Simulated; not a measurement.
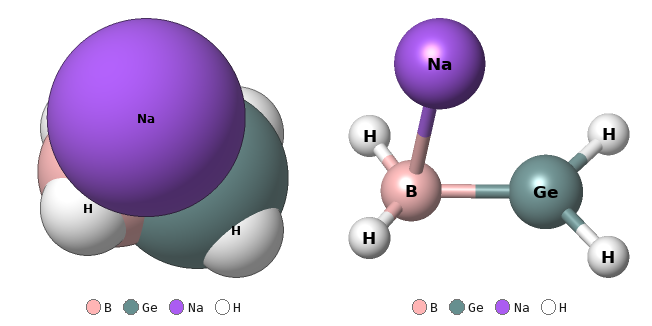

The same structure drawn twice, from different directions.

What does the picture show?

It has 7 atoms: 1 boron, 1 germanium, 4 hydrogen and 1 sodium (BGeH4Na). This geometry has Cs symmetry. Coordination, clear cases only: 1 Ge trigonal planar.

The parts below concern this one geometry. Atoms keep their numbers from picture to picture. Computed geometry: PBE0-D4/def2-TZVP optimisation. No frequency run is at hand to confirm it as a minimum.

### Geometry

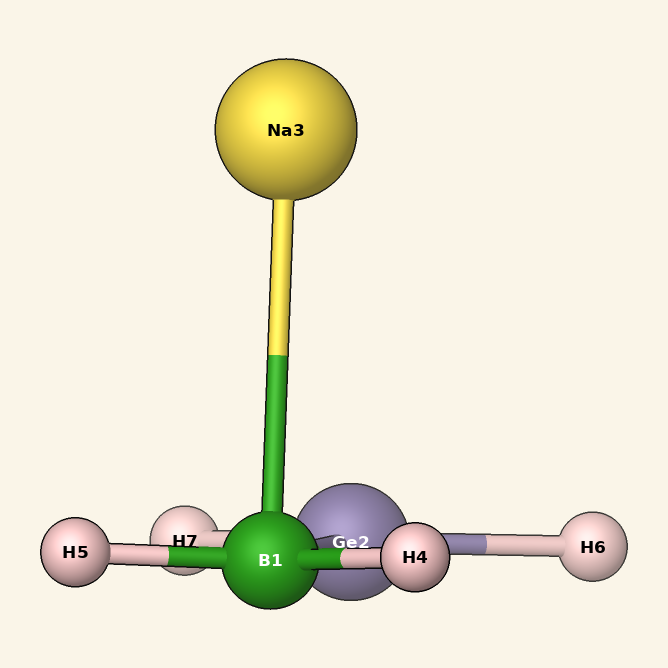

Ge2 lies behind B1. The molecule seen a little off the B1–Ge2 bond, B1 in front. Atoms fade into the background with distance from the viewer. No frequency run is at hand to confirm it as a minimum.

What is the torsion angle Na3–B1–Ge2–H6? The sign is positive where the front bond must turn clockwise to cover the back bond.

Answer. 93°, about perpendicular.

### Electronic properties

No frequency run is at hand to confirm it as a minimum. Properties computed with RKS PBE0-D4/def2-TZVPP.

What does the calculation give?

- HOMO energy (Kohn–Sham orbital): −5.07 eV
- LUMO energy (Kohn–Sham orbital): −1.58 eV
- HOMO–LUMO gap: 3.49 eV
- dispersion correction: −9.9 kJ/mol

### Dipole moment

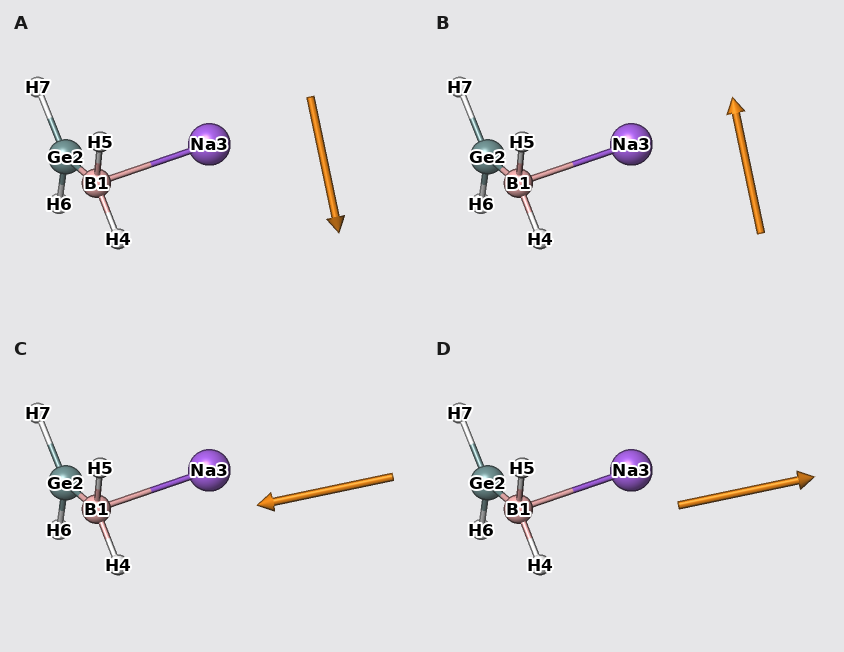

The same molecule four times, each with an arrow. No frequency run is at hand to confirm it as a minimum. Method: RKS PBE0-D4/def2-TZVP.

Which arrow points along the dipole moment, from the negative to the positive end?

Answer. D. The dipole moment is 6.87 D; it points from the side of H6, H7 to the side of Na3 (the outermost atoms at the two ends).

### Charges

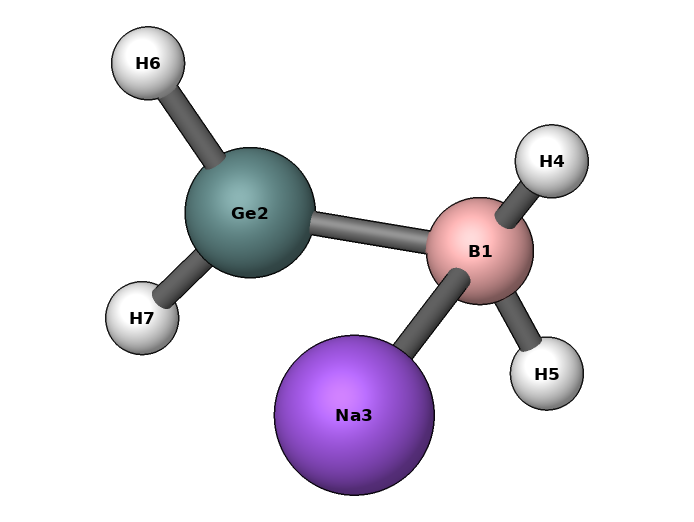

The questions are on Mulliken charges. No frequency run is at hand to confirm it as a minimum. Level of theory: RKS PBE0-D4/def2-TZVP.

Which atom carries the highest charge (most positive or least negative)?

Answer. Na3 (0.54 e).

And the lowest?

Answer. B1 (−0.28 e).

List the Mulliken charges.

```json
{"atom": "B1", "value (e)": "−0.28"}
{"atom": "Ge2", "value (e)": "−0.25"}
{"atom": "Na3", "value (e)": "0.54"}
{"atom": "H4", "value (e)": "0.01"}
{"atom": "H5", "value (e)": "0.01"}
{"atom": "H6", "value (e)": "−0.01"}
{"atom": "H7", "value (e)": "−0.01"}
```

Mulliken values depend strongly on the basis set and can even reverse the polarity of a bond.

Wall-clock times with 7 atoms in the input: PBE0-D4/def2-TZVPP, 2.6 s; PBE0-D4/def2-TZVP, 14 s. They ran on 2 threads of Intel Xeon Platinum 8488C. Launch command: `dft run in.yaml --threads 2 --pin off --events-out ev --progress --plain --max-ram 4352MiB`. The times give a sense of scale, and aren't a controlled comparison. The hosts were shared, and the program was a development build.
